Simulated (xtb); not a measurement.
# Frequency calculation of CH6BFOSi

The run: frequency calculation of CH6BFOSi, SMILES FBOC[SiH3]. Method and program: GFN-FF, ALPB solvent hexane (xtb 6.7.1 later snapshot).

The geometry was optimised with GFN-FF/ALPB(hexane).

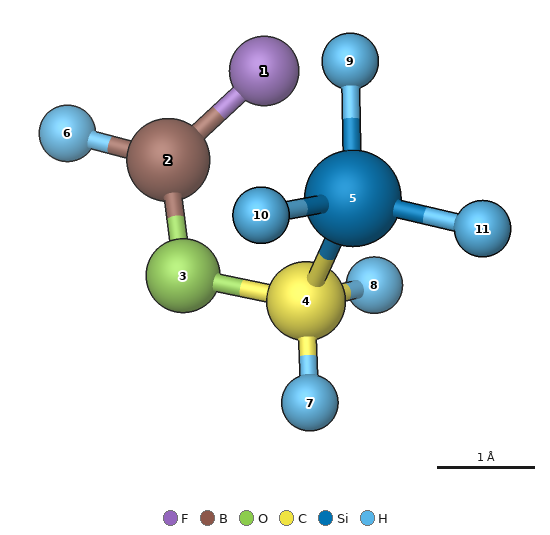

**Figure 1.** The structure as given in the input (ball-and-stick view, seen at a tilt; atoms are numbered from 1 in the order of the input).

Input (input.xyz):
```
11
start
F     -1.25931000     0.63562100     1.42062000
B      0.07089800     0.72868800     1.69012400
O      1.00306000     0.03794400     1.01120800
C      0.50815000    -0.83741000     0.04935800
Si    -0.29450500     0.03357800    -1.43073300
H      0.42197100     1.46754500     2.53151600
H      1.33801400    -1.45700200    -0.29897200
H     -0.22728500    -1.48655500     0.53096100
H     -1.42814400     0.85533700    -0.98365900
H      0.65959000     0.93999200    -2.08378500
H     -0.79242800    -0.91772900    -2.43662900
```

Run on 1 thread of Arm Neoverse V1, 24 GiB of memory available, shared host.

Launch command:
```bash
xtb input.xyz --alpb hexane -u 0 --hess --gfnff > input.out 2> xtb.err
```

What the program printed:
```
* xtb version 6.7.1
   ID    Z sym.   atoms
    1    9 F      1
    2    5 B      2
    3    8 O      3
    4    6 C      4
    5   14 Si     5
    6    1 H      6-11

           -------------------------------------------------
          |                Calculation Setup                |
           -------------------------------------------------

          program call               : xtb input.xyz --alpb hexane -u 0 --hess --gfnff
          coordinate file            : input.xyz
          omp threads                :                     1

          ==================== Thresholds ====================
          CN  :   150.00000
          rep :   500.00000
          disp:  2500.00000
          HB1 :   250.00000
          HB2 :   450.00000

          Pauling EN used:
          Z : 1  EN :  2.20
          Z : 5  EN :  2.04
          Z : 6  EN :  2.55
          Z : 8  EN :  3.44
          Z : 9  EN :  3.98
          Z :14  EN :  1.90
          electric field strengths (au): 0.000

           -------------------------------------------------
          |           Force Field Initialization            |
           -------------------------------------------------

          distances ...
          ----------------------------------------
          generating topology and atomic info file ...
          pair mat ...
          computing topology distances matrix with Floyd-Warshall algo ...
          making topology EEQ charges ...
          #fragments for EEQ constrain: 1
          ----------------------------------------
          generating topology and atomic info file ...
          pair mat ...
          computing topology distances matrix with Floyd-Warshall algo ...
          making topology EEQ charges ...
          #fragments for EEQ constrain: 1
          rings ...
          # BATM   46
          # H in HB   6

  atom   neighbors  erfCN metchar sp-hybrid imet pi  qest     coordinates
    1  F       1    0.98   0.00         0    0    1  -0.316   -2.379751    1.201150    2.684583
    2  B       3    2.83   0.04         2    0    1   0.278    0.133978    1.377021    3.193871
    3  O       2    1.92   0.00         3    0    1  -0.347    1.895509    0.071704    1.910906
    4  C       4    3.52   0.00         3    0    0   0.046    0.960264   -1.582476    0.093273
    5  Si      4    3.45   0.04         3    0    0   0.079   -0.556534    0.063453   -2.703694
    6  H       1    0.96   0.01         0    0    0   0.037    0.797410    2.773258    4.783872
    7  H       1    0.97   0.00         0    0    0   0.061    2.528480   -2.753335   -0.564975
    8  H       1    0.97   0.00         0    0    0   0.061   -0.429506   -2.809182    1.003371
    9  H       1    0.96   0.01         0    0    0   0.034   -2.698801    1.616353   -1.858846
   10  H       1    0.96   0.01         0    0    0   0.034    1.246444    1.776327   -3.937783
   11  H       1    0.96   0.01         0    0    0   0.034   -1.497472   -1.734256   -4.604561

          #atoms :   11
          #bonds :   10
          #angl  :   16
          #tors  :   15
          #nmol  :   1
          #optfrag :   1
           -------------------------------------------------
          |                   G F N - F F                   |
          |          A general generic force-field          |
          |                  Version 1.0.3                  |
           -------------------------------------------------
      * Solvation model:               ALPB
        Solvent                        hexane
        Parameter file                 internal GFN-FF/ALPB
        Dielectric constant                1.8800E+00
        Reference state                gsolv [1 M gas/solution]
        Free energy shift                  4.1595E-03 Eh       2.6101E+00 kcal/mol
        Temperature                        2.9815E+02 K
        Density                            6.6000E-01 kg/L
        Solvent mass                       8.6180E+01 g/mol
        Interaction kernel             P16
        Born radius scaling (c1)           1.4775E+00
        Born radii integrator          GBOBC
        Born offset                        0.0000E+00 a0       0.0000E+00 AA
        H-bond correction              false
        Ion screening                  false
        Surface tension                    1.0000E-05 Eh       1.5569E+01 dyn/cm
        Grid points                               230 per atom
          Number of HB bonds (bound hydrogen)     12
          Number of HB bonds (unbound hydrogen)   6
          Number of XB bonds                      0

 E+G (total)                   0 d,  0 h,  0 min,  0.000 sec
 distance/D3 list               ...        0 min,  0.000 sec (  0.500%)
 non bonded repulsion           ...        0 min,  0.000 sec (  2.986%)
 dCN                            ...        0 min,  0.000 sec (  1.949%)
 EEQ energy and q               ...        0 min,  0.000 sec (  6.971%)
 D3                             ...        0 min,  0.000 sec (  5.035%)
 EEQ gradient                   ...        0 min,  0.000 sec (  5.372%)
 bonds                          ...        0 min,  0.000 sec (  4.197%)
 bend and torsion               ...        0 min,  0.000 sec (  6.771%)
 bonded ATM                     ...        0 min,  0.000 sec (  2.083%)
 HB/XB (incl list setup)        ...        0 min,  0.000 sec ( 11.570%)
 GBSA                           ...        0 min,  0.000 sec ( 51.412%)

         :::::::::::::::::::::::::::::::::::::::::::::::::::::
         ::                     SUMMARY                     ::
         :::::::::::::::::::::::::::::::::::::::::::::::::::::
         :: total energy              -1.240953430140 Eh    ::
         :: total w/o Gsolv           -1.236373052840 Eh    ::
         :: w/o Gsasa/hb/shift        -1.238965769368 Eh    ::
         :: gradient norm              0.000056300927 Eh/a0 ::
         ::.................................................::
         :: bond energy               -1.223125372626 Eh    ::
         :: angle energy               0.018969575730 Eh    ::
         :: torsion energy             0.000042198094 Eh    ::
         :: repulsion energy           0.053845287861 Eh    ::
         :: electrostat energy        -0.078683031038 Eh    ::
         :: dispersion energy         -0.004584179915 Eh    ::
         :: HB energy                  0.000000000000 Eh    ::
         :: XB energy                  0.000000000000 Eh    ::
         :: bonded atm energy         -0.002837530947 Eh    ::
         :: external energy            0.000000000000 Eh    ::
         :: -> Gsolv                  -0.004580377300 Eh    ::
         ::    -> Gborn               -0.002592716528 Eh    ::
         ::    -> Gsasa               -0.006147149476 Eh    ::
         ::    -> Ghb                  0.000000000000 Eh    ::
         ::    -> Gshift               0.004159488704 Eh    ::
         :: add. restraining           0.000000000000 Eh    ::
         :: total charge               0.000000000000 e     ::
         :::::::::::::::::::::::::::::::::::::::::::::::::::::

           -------------------------------------------------
          |                Numerical Hessian                |
           -------------------------------------------------
step length          :   0.00500
SCC accuracy         :   0.30000
Hessian scale factor :   1.00000
frozen atoms in %    :   0.00000    0
RMS gradient         :   0.00006
estimated CPU  time      0.00 min

writing file <hessian>, containing the non-mass-weighted Hessian matrix in atomic units (Eₕ/Bohr²).

 projected vibrational frequencies (cm⁻¹)
eigval :       -0.00    -0.00    -0.00     0.00     0.00     0.00
eigval :       62.50    77.86   133.99   189.11   259.10   352.78
eigval :      364.09   400.43   441.89   502.60   581.50   676.29
eigval :      691.33   695.66   798.16   814.53   964.91  1055.48
eigval :     1145.35  1310.61  1345.91  2132.35  2134.27  2145.01
Molecule has no symmetry elements
It seems to be the C1 point group
eigval :     2314.45  2943.99  2986.53
           -------------------------------------------------
          |                Property Printout                |
           -------------------------------------------------

molecular dipole:
                 x           y           z       tot (Debye)
 q only:        0.212      -0.291      -1.096       2.932
           -------------------------------------------------
          |               Frequency Printout                |
           -------------------------------------------------
 projected vibrational frequencies (cm⁻¹)
eigval :       -0.00    -0.00    -0.00     0.00     0.00     0.00
eigval :       62.50    77.86   133.99   189.11   259.10   352.78
eigval :      364.09   400.43   441.89   502.60   581.50   676.29
eigval :      691.33   695.66   798.16   814.53   964.91  1055.48
eigval :     1145.35  1310.61  1345.91  2132.35  2134.27  2145.01
eigval :     2314.45  2943.99  2986.53
 reduced masses (amu)
    1:      4.60    2:      8.64    3:      5.89    4:      7.50    5:      6.46    6:      6.51
    7:      1.94    8:      1.55    9:      3.23   10:      3.08   11:      4.53   12:      1.14
   13:      1.25   14:      1.44   15:      5.04   16:      1.30   17:      1.40   18:      1.78
   19:      1.03   20:      1.22   21:      1.25   22:      4.13   23:      2.46   24:      1.16
   25:      1.76   26:      6.31   27:      1.22   28:      1.06   29:      1.06   30:      1.02
   31:      1.11   32:      1.06   33:      1.11
 IR intensities (km·mol⁻¹)
    1:      0.48    2:      0.34    3:      1.14    4:      0.57    5:      0.82    6:      0.33
    7:      0.66    8:      0.55    9:      6.42   10:     11.99   11:      8.32   12:      1.70
   13:      1.57   14:      5.59   15:      4.84   16:      0.72   17:      0.30   18:      1.38
   19:      0.16   20:      1.02   21:      2.38   22:      4.83   23:      5.82   24:      2.12
   25:      2.96   26:      0.27   27:      1.79   28:      6.51   29:      8.78   30:     15.42
   31:     64.04   32:      6.24   33:      4.22
 Raman intensities (Ä⁴*amu⁻¹)
    1:      0.00    2:      0.00    3:      0.00    4:      0.00    5:      0.00    6:      0.00
    7:      0.00    8:      0.00    9:      0.00   10:      0.00   11:      0.00   12:      0.00
   13:      0.00   14:      0.00   15:      0.00   16:      0.00   17:      0.00   18:      0.00
   19:      0.00   20:      0.00   21:      0.00   22:      0.00   23:      0.00   24:      0.00
   25:      0.00   26:      0.00   27:      0.00   28:      0.00   29:      0.00   30:      0.00
   31:      0.00   32:      0.00   33:      0.00
 output can be read by thermo (or use thermo option).
 writing <g98.out> molden fake output.
 recommended (thermochemical) frequency scaling factor: 1.0
           -------------------------------------------------
          |             Thermodynamic Functions             |
           -------------------------------------------------

c1  symmetry found (for desy threshold:  0.10E+00) used in thermo

          ...................................................
          :                      SETUP                      :
          :.................................................:
          :  # frequencies                          27      :
          :  # imaginary freq.                       0      :
          :  linear?                             false      :
          :  only rotor calc.                    false      :
          :  symmetry                               c1      :
          :  rotational number                       1      :
          :  scaling factor                  1.0300000      :
          :  rotor cutoff                   50.0000000 cm⁻¹ :
          :  imag. cutoff                  -20.0000000 cm⁻¹ :
          :.................................................:

    mode    ω/cm⁻¹     T·S(HO)/kcal·mol⁻¹    T·S(FR)/kcal·mol⁻¹   T·S(vib)
   ------------------------------------------------------------------------
       1     64.37    -1.28753 ( 73.32%)    -0.98122 ( 26.68%)    -1.20580
       2     80.19    -1.15866 ( 86.87%)    -0.91622 ( 13.13%)    -1.12683
       3    138.01    -0.84416 ( 98.31%)    -0.75556 (  1.69%)    -0.84266
       4    194.78    -0.65051 ( 99.57%)    -0.65354 (  0.43%)    -0.65052
       5    266.88    -0.48192 ( 99.88%)    -0.56030 (  0.12%)    -0.48201
   ------------------------------------------------------------------------

   temp. (K)  partition function   enthalpy   heat capacity  entropy
                                   cal/mol     cal/K/mol   cal/K/mol   J/K/mol
 298.15  VIB   138.                 3421.953     21.923     20.888
         ROT  0.137E+06              888.727      2.981     26.486
         INT  0.190E+08             4310.680     24.904     47.374
         TR   0.270E+26             1481.212      4.968     39.468
         TOT                        5791.8927    29.8718    86.8420   363.3470

       T/K    H(0)-H(T)+PV         H(T)/Eh          T*S/Eh         G(T)/Eh
   ------------------------------------------------------------------------
    298.15    0.922997E-02    0.738076E-01    0.412614E-01    0.325462E-01
   ------------------------------------------------------------------------

         :::::::::::::::::::::::::::::::::::::::::::::::::::::
         ::                  THERMODYNAMIC                  ::
         :::::::::::::::::::::::::::::::::::::::::::::::::::::
         :: total free energy          -1.208407274793 Eh   ::
         ::.................................................::
         :: total energy               -1.240953430483 Eh   ::
         :: zero point energy           0.064577635743 Eh   ::
         :: G(RRHO) w/o ZPVE           -0.032031480053 Eh   ::
         :: G(RRHO) contrib.            0.032546155690 Eh   ::
         :::::::::::::::::::::::::::::::::::::::::::::::::::::

           -------------------------------------------------
          | TOTAL ENERGY               -1.240953430483 Eh   |
          | TOTAL ENTHALPY             -1.167145826239 Eh   |
          | TOTAL FREE ENERGY          -1.208407274793 Eh   |
          | GRADIENT NORM               0.000056300885 Eh/α |
           -------------------------------------------------
########################################################################
[WARNING] Runtime exception occurred
-1- gfnff_setup: Could not read topology file.
########################################################################

------------------------------------------------------------------------
------------------------------------------------------------------------
 total:
 *  cpu-time:     0 d,  0 h,  0 min,  0.014 sec
 * ratio c/w:     1.000 speedup
 SCF:
 *  cpu-time:     0 d,  0 h,  0 min,  0.000 sec
 * ratio c/w:     1.001 speedup
 analytical hessian:
 *  cpu-time:     0 d,  0 h,  0 min,  0.010 sec
 * ratio c/w:     1.000 speedup
```

File vibspectrum:
```
$vibrational spectrum
#  mode     symmetry     wave number   IR intensity    selection rules
#                         cm**(-1)      (km*mol⁻¹)        IR
     1                      -0.00         0.00000          -
     2                      -0.00         0.00000          -
     3                      -0.00         0.00000          -
     4                       0.00         0.00000          -
     5                       0.00         0.00000          -
     6                       0.00         0.00000          -
     7        a             62.50         0.65520         YES
     8        a             77.86         0.55459         YES
     9        a            133.99         6.41635         YES
    10        a            189.11        11.99493         YES
    11        a            259.10         8.32316         YES
    12        a            352.78         1.69658         YES
    13        a            364.09         1.57401         YES
    14        a            400.43         5.59321         YES
    15        a            441.89         4.83665         YES
    16        a            502.60         0.72090         YES
    17        a            581.50         0.30115         YES
    18        a            676.29         1.38110         YES
    19        a            691.33         0.16238         YES
    20        a            695.66         1.02256         YES
    21        a            798.16         2.37702         YES
    22        a            814.53         4.82672         YES
    23        a            964.91         5.81593         YES
    24        a           1055.48         2.11733         YES
    25        a           1145.35         2.95837         YES
    26        a           1310.61         0.27405         YES
    27        a           1345.91         1.78869         YES
    28        a           2132.35         6.50869         YES
    29        a           2134.27         8.78393         YES
    30        a           2145.01        15.42071         YES
    31        a           2314.45        64.03809         YES
    32        a           2943.99         6.24094         YES
    33        a           2986.53         4.22284         YES
$end
```

Standard error:
```
normal termination of xtb
```

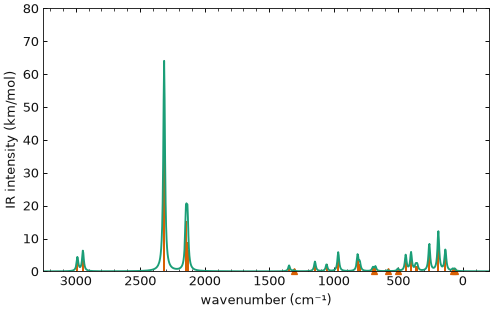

**Figure 2.** Harmonic infrared spectrum, unscaled: sticks (degenerate modes added up, dark ones marked on the axis) with a Lorentzian envelope of 16 cm⁻¹ full width, scaled to the tallest stick. 27 modes from 62 to 2987 cm⁻¹, none imaginary. The strongest line is at 2314 cm⁻¹ (64 km/mol).

Key numbers:

- outcome: converged
- total energy: −1.240953 hartree
- dispersion energy: −0.004584 hartree
- solvation energy: −0.004580 hartree
- zero-point energy: 0.064578 hartree
- dipole moment: 2.93 D
- wavenumbers, lowest and highest: 62 and 2987 cm⁻¹
- peak memory: 0.077 GiB
